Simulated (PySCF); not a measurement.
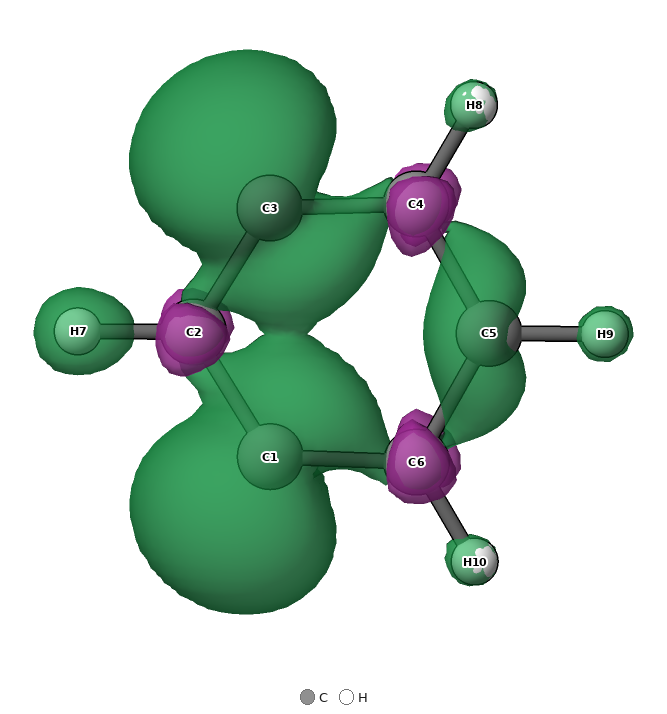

*C₆H₄, triplet, SMILES `[c]1c[c]ccc1`. Spin density ρα − ρβ at ±0.03 e/Å³ (green: excess α, purple: excess β).*

Computed with PySCF, TPSS/6-31G*, geometry: GFN2-xTB. No frequency check shows the geometry to be a minimum. The stability of the open-shell solution wasn't checked. GFN2-xTB doesn't know the spin state, so this open-shell geometry is rough.

Coordinates in Å:

```
C1       0.7347    1.1723    0.0000
C2       1.4527    0.0032    0.0000
C3       0.7408   -1.1684    0.0000
C4      -0.6246   -1.2169    0.0000
C5      -1.3073   -0.0029    0.0000
C6      -0.6309    1.2137    0.0000
H7       2.5341    0.0054    0.0000
H8      -1.1638   -2.1519    0.0000
H9      -2.3882   -0.0050    0.0000
H10     -1.1748    2.1459    0.0000
```

> Give the atomic spin populations that go with this picture.

Hirshfeld spin populations: C1 and C3 +0.84, C2 +0.09 and C5 +0.09. ⟨S²⟩ = 2.02, against 2.00 for a pure state. The picture also shows regions of β spin from spin polarisation; the Hirshfeld sums, whose atoms overlap, net them against the α spin of neighbours.

Cost of the run: 47 s on 1 thread of Arm Neoverse V1 (shared host), peak memory 0.48 GiB.
